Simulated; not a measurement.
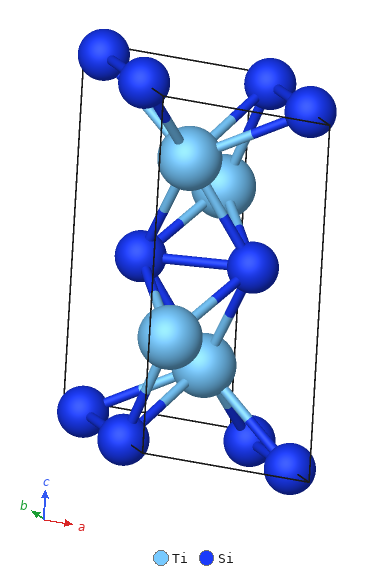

The figure gives a ball-and-stick picture of the atoms, viewed slightly off an axis. The parallelepiped is the cell (the run's own, in a reduced setting).

```xyz
8
Lattice="0.0000 3.5188 0.0000 -0.8848 0.0000 4.8887 7.3545 -1.7594 0.0009" Properties=species:S:1:pos:R:3 pbc="T T T"
Ti    2.3219    0.0000    0.3917
Ti    5.4171    0.0000    2.1700
Ti    1.0527    1.7594    2.7196
Ti    4.1478    1.7594    4.4980
Si   -0.2156    0.0000    1.1916
Si    2.8988    0.0000    3.1642
Si    6.6853    1.7594    3.6981
Si    3.5710    1.7594    1.7255
```

Computational set-up: DFT PBE, scalar-relativistic, plane waves, PAW, a kinetic-energy cutoff of 420 eV, k-points about 0.16 Å⁻¹ apart, Gaussian smearing of 0.1 eV, no spin polarisation.

Question: What net charge does each kind of atom have (Bader)?

Answer: Ti +1.12 e; Si -1.23 to -1.00 e.

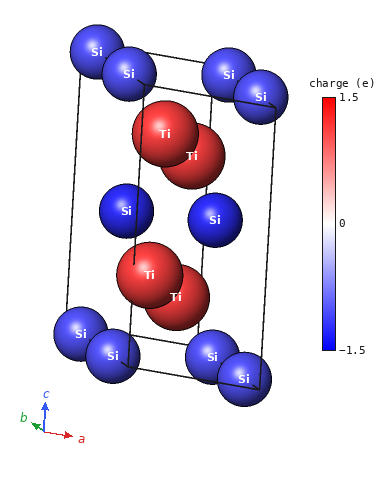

The atoms coloured by those charges.

The initial geometry was a random cell made by a generator, so it need not be a real form of the compound. Earlier steps of the study, as a rule a relaxation of our own, may have changed the cell and positions, so they can lie some per cent off the listed ones. It was run through an electronic-structure code as a DFT input.

Run time: the PBE single point behind this (8 atoms in its input) took 12 min (wall time) on one thread of AMD EPYC (Zen 3), with a peak memory of 2.4 GiB. Launch command: `dft run input.yaml --threads 1 --pin off --max-ram 2560MiB --backend cpu --events-out ev --progress --plain --runs-dir out`. The host was shared, and the program was a development build.
